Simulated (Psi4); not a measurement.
**C2H8N2 (1,1-dimethylhydrazine) at BLYP/6-31G(d) (spherical functions)**

What is the energy change on altering one bond length of C2H8N2 (1,1-dimethylhydrazine) at BLYP/6-31G* (spherical functions)? 

The results are computed with Psi4 1.11.

## 1. Starting point

The species is C2H8N2 (12 atoms), meant as a singlet with charge 0. As SMILES, `CN(C)N`. Geometry: relaxed at PBE0-D4/def2-TZVP. This is one conformer, not always the lowest.

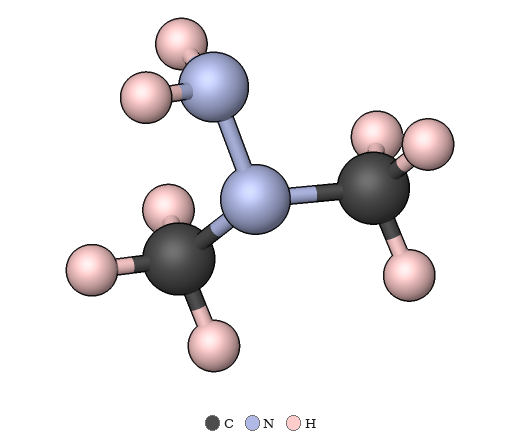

The structure, seen from a chosen angle (carbon dark grey, nitrogen light blue, hydrogen pink).

## 2. Energy and forces at BLYP/6-31G(d) (spherical functions)

The input, input.dat:

```
memory 2.2 GB

molecule geom {
  0 1
  C
  N 1 R2
  C 2 R3 1 A3
  N 2 R4 3 A4 1 D4
  H 1 R5 2 A5 4 D5
  H 1 R6 5 A6 2 D6
  H 1 R7 5 A7 6 D7
  H 3 R8 2 A8 4 D8
  H 3 R9 8 A9 2 D9
  H 3 R10 9 A10 8 D10
  H 4 R11 2 A11 3 D11
  H 4 R12 11 A12 2 D12

  R2 = 1.444063
  R3 = 1.442973
  A3 = 111.93614
  R4 = 1.410959
  A4 = 108.96591
  D4 = -125.23335
  R5 = 1.09244
  A5 = 109.97234
  D5 = -178.91909
  R6 = 1.106744
  A6 = 108.16221
  D6 = 123.0209
  R7 = 1.092186
  A7 = 108.1864
  D7 = 117.09033
  R8 = 1.092129
  A8 = 109.45363
  D8 = 175.27773
  R9 = 1.089232
  A9 = 109.15392
  D9 = 119.36156
  R10 = 1.105435
  A10 = 108.36722
  D10 = -117.47271
  R11 = 1.023615
  A11 = 110.54231
  D11 = 82.81938
  R12 = 1.012545
  A12 = 107.51196
  D12 = -117.86671
  symmetry c1
  no_reorient
  no_com
}

set globals {
  basis                6-31G*
  reference            rks
  puream               true
  e_convergence        1e-09
  d_convergence        1e-08
  scf_type             pk
  dft_radial_points    99
  dft_spherical_points 590
}

result, w = gradient("blyp", return_wfn=True)
oeprop(w, "MULLIKEN_CHARGES", "QUADRUPOLE", "WIBERG_LOWDIN_INDICES", title="BLYP")
```

On the command line:

```
psi4 input.dat output.dat -n 1
```

output.dat:

```text
[...]
  Running in c1 symmetry.
[...]
  Nuclear repulsion =  139.810474694237627
[...]
  Multiplicity = 1
[...]
  Nalpha       = 17
  Nbeta        = 17
[...]
    Number of basis functions: 72
[...]
   @RKS iter   1:  -189.87131678886257    3.42517e-02   1.36554e-02 ADIIS/DIIS
[...]
   @RKS iter  12:  -190.37599474802332   -3.89377e-12   6.37156e-09 DIIS
[...]
    Orbital Energies [Eh]
    ---------------------
    Doubly Occupied:
       1A    -14.029356     2A    -14.015441     3A     -9.927000
       4A     -9.919298     5A     -0.878769     6A     -0.710037
       7A     -0.627122     8A     -0.537216     9A     -0.440828
      10A     -0.429287    11A     -0.394074    12A     -0.367049
      13A     -0.337798    14A     -0.327536    15A     -0.311695
      16A     -0.191409    17A     -0.165185
[...]
  @RKS Final Energy:  -190.37599474802332
   => Energetics <=
    Nuclear Repulsion Energy =            139.8104746942376266
    One-Electron Energy =                -533.3012296284343847
    Two-Electron Energy =                 230.7353735341389438
    DFT Exchange-Correlation Energy =     -27.6206133479655307
    Empirical Dispersion Energy =           0.0000000000000000
    VV10 Nonlocal Energy =                  0.0000000000000000
    Total Energy =                       -190.3759947480233166
[...]
  -Total Gradient:
     Atom            X                  Y                   Z
    ------   -----------------  -----------------  -----------------
       1        0.001607569004    -0.000297376597     0.007449318189
       2        0.014803622797    -0.004399996983    -0.001306415992
       3        0.000701308128     0.006858622528    -0.003975380786
       4       -0.006684897046    -0.001399986600    -0.018447093606
       5        0.005585591008     0.003452666889     0.003499185309
       6       -0.006214403124     0.003055480101     0.004232432764
       7        0.000324158544    -0.006673981584     0.003022284430
       8        0.005635949944     0.004007294362     0.002089157735
       9       -0.000086924827     0.000174238642    -0.006992110943
      10       -0.005927409054     0.005227984939     0.001505330201
      11       -0.011336160438     0.001625820858     0.006742042474
      12        0.001593310105    -0.011626325951     0.002179355039
[...]
 Multipole Moments:
 ------------------------------------------------------------------------------------
     Multipole            Electronic (a.u.)      Nuclear  (a.u.)        Total (a.u.)
 ------------------------------------------------------------------------------------
 L = 1.  Multiply by 2.5417464519 to convert [e a0] to [Debye]
 Dipole X            :         -0.2069419            0.3776365            0.1706946
 Dipole Y            :          1.6280969           -1.5613910            0.0667059
 Dipole Z            :          1.4490435           -2.0129325           -0.5638891
 Magnitude           :                                                    0.5929226
 L = 2.  Multiply by 1.3450342976 to convert [e a0^2] to [Debye ang]
 Quadrupole XX       :        -65.6380157           46.0022119          -19.6358038
 Quadrupole XY       :        -33.6394998           34.7657527            1.1262529
[...]
  Mulliken Charges: (a.u.)
   Center  Symbol    Alpha    Beta     Spin     Total
       1     C     3.13589  3.13589  0.00000 -0.27179
       2     N     3.60176  3.60176  0.00000 -0.20351
       3     C     3.12556  3.12556  0.00000 -0.25113
       4     N     3.77137  3.77137  0.00000 -0.54273
       5     H     0.43288  0.43288  0.00000  0.13425
       6     H     0.45292  0.45292  0.00000  0.09416
       7     H     0.43613  0.43613  0.00000  0.12774
       8     H     0.43655  0.43655  0.00000  0.12690
       9     H     0.42556  0.42556  0.00000  0.14889
      10     H     0.45349  0.45349  0.00000  0.09301
      11     H     0.37385  0.37385  0.00000  0.25231
[...]
```

It took 17 s on 1 thread of Intel Xeon 6975P-C (Granite Rapids), shared host; peak memory 1.6 GiB.

## 3. The distorted shape: the energy at BLYP/6-31G(d) (spherical functions)

The input, input.json:

```json
{
 "schema_name": "qcschema_input",
 "schema_version": 1,
 "molecule": {
  "schema_name": "qcschema_molecule",
  "schema_version": 2,
  "symbols": ["C", "N", "C", "N", "H", "H", "H", "H", "H", "H", "H", "H"],
  "geometry": [-3.24002237, -3.27141261, -1.05292138, -1.54217903, -1.3739953, -0.07111417, 1.07182242, -2.06554057, -0.42371817, -1.95582119, 1.02922611, -1.1494108, -2.87371786, -5.08605991, -0.13931439, -3.03621541, -3.52854764, -3.11846762, -5.19280865, -2.73333199, -0.65679699, 1.44706534, -3.85012234, 0.54263108, 3.71096857, 1.16337209, 1.34121422, 1.57624702, -2.30039574, -2.43722136, -2.26006709, 0.87559137, -3.05349884, -3.54003529, 1.76780666, -0.37095702],
  "molecular_charge": 0,
  "molecular_multiplicity": 1,
  "fix_symmetry": "c1"
 },
 "driver": "energy",
 "model": {
  "method": "blyp",
  "basis": "6-31G*"
 },
 "keywords": {
  "reference": "rks",
  "puream": true,
  "e_convergence": 1e-09,
  "d_convergence": 1e-08,
  "scf_type": "pk",
  "dft_radial_points": 99,
  "dft_spherical_points": 590,
  "scf_properties": ["WIBERG_LOWDIN_INDICES", "QUADRUPOLE", "LOWDIN_CHARGES"]
 }
}
```

On the command line:

```
psi4 --qcschema input.json -n 1 --memory 2200MB
```

stdout:

```text
[...]
  Running in c1 symmetry.
[...]
  Nuclear repulsion =  136.616067501088025
[...]
  Multiplicity = 1
[...]
  Nalpha       = 17
  Nbeta        = 17
[...]
    Number of basis functions: 72
[...]
   @RKS iter   1:  -189.43353853467681    2.57540e-01   1.52742e-02 ADIIS/DIIS
[...]
   @RKS iter  15:  -190.21620011066148   -2.84217e-12   5.72799e-09 DIIS
[...]
    Orbital Energies [Eh]
    ---------------------
    Doubly Occupied:
       1A    -14.060762     2A    -14.026366     3A     -9.972261
       4A     -9.950968     5A     -0.898785     6A     -0.726894
       7A     -0.635418     8A     -0.545437     9A     -0.454731
      10A     -0.437206    11A     -0.414224    12A     -0.378134
      13A     -0.355435    14A     -0.343298    15A     -0.219405
      16A     -0.195003    17A     -0.180362
[...]
  @RKS Final Energy:  -190.21620011066148
   => Energetics <=
    Nuclear Repulsion Energy =            136.6160675010880254
    One-Electron Energy =                -526.3516655700843785
    Two-Electron Energy =                 226.9472177647196816
    DFT Exchange-Correlation Energy =     -27.4278198063847931
    Empirical Dispersion Energy =           0.0000000000000000
    VV10 Nonlocal Energy =                  0.0000000000000000
    Total Energy =                       -190.2162001106614753
[...]
 Multipole Moments:
 ------------------------------------------------------------------------------------
     Multipole            Electronic (a.u.)      Nuclear  (a.u.)        Total (a.u.)
 ------------------------------------------------------------------------------------
 L = 1.  Multiply by 2.5417464519 to convert [e a0] to [Debye]
 Dipole X            :         -1.6899357            0.5888772           -1.1010585
 Dipole Y            :          0.6222808           -1.3340208           -0.7117400
 Dipole Z            :          0.4147358           -1.0901890           -0.6754532
 Magnitude           :                                                    1.4748358
 L = 2.  Multiply by 1.3450342976 to convert [e a0^2] to [Debye ang]
 Quadrupole XX       :       -148.4884442          126.9274108          -21.5610334
 Quadrupole XY       :        -13.2505851            9.9701002           -3.2804849
[...]
```

The result, in JSON:

```text
{
 "driver": "energy",
 "model": {
  "method": "blyp",
  "basis": "6-31G*"
 },
 "success": true,
 "return_result": -190.21620011066148,
 "properties": {
  "calcinfo_nbasis": 72,
  "calcinfo_nmo": 72,
  "calcinfo_nalpha": 17,
  "calcinfo_nbeta": 17,
  "calcinfo_natom": 12,
  "nuclear_repulsion_energy": 136.61606750108803,
  "return_energy": -190.21620011066148,
  "scf_one_electron_energy": -526.3516655700844,
  "scf_two_electron_energy": 226.94721776471968,
  "scf_xc_energy": -27.427819806384793,
  "scf_dipole_moment": [-1.1010584650586719, -0.7117400293069276, -0.6754532037511224],
  "scf_total_energy": -190.21620011066148,
  "scf_iterations": 15
 }
}
```

Run time: 14 s. Hardware: 1 thread of Intel Xeon 6975P-C (Granite Rapids), shared host; peak memory 1.5 GiB.

## 4. Outcome

At BLYP/6-31G* (spherical functions):

| quantity | value |
| --- | --- |
| first shape: total energy | -190.37599 Eh |
| first shape: dipole moment | 1.51 D |
| first shape: HOMO energy | -4.49 eV |
| first shape: LUMO energy | 1.45 eV |
| first shape: HOMO–LUMO gap | 5.94 eV |
| first shape: largest force on an atom | 1.012 eV/Å |
| distorted shape: total energy | -190.21620 Eh |
| distorted shape: dipole moment | 3.75 D |
| distorted shape: HOMO energy | -4.91 eV |
| distorted shape: LUMO energy | -2.95 eV |
| distorted shape: HOMO–LUMO gap | 1.96 eV |
| energy change with the C3–H9 bond stretched from 1.089 to 2.396 Å | 4.348 eV |

One bond (distorted shape) is far stretched, which a spin-restricted single reference describes badly; a broken-symmetry solution may lie lower. With the C3–H9 bond stretched from 1.089 to 2.396 Å the energy rises by 4.35 eV (420 kJ/mol). The first shape isn't relaxed at this level, so the change isn't measured from a minimum. A restricted reference can't describe the breaking bond well at this length. The largest force (first shape) is 1.01 eV/Å: the shape isn't a stationary point for this species at this level. Mulliken charges (first shape) run from -0.54 on N4 to +0.29 on H12; they depend strongly on the basis.
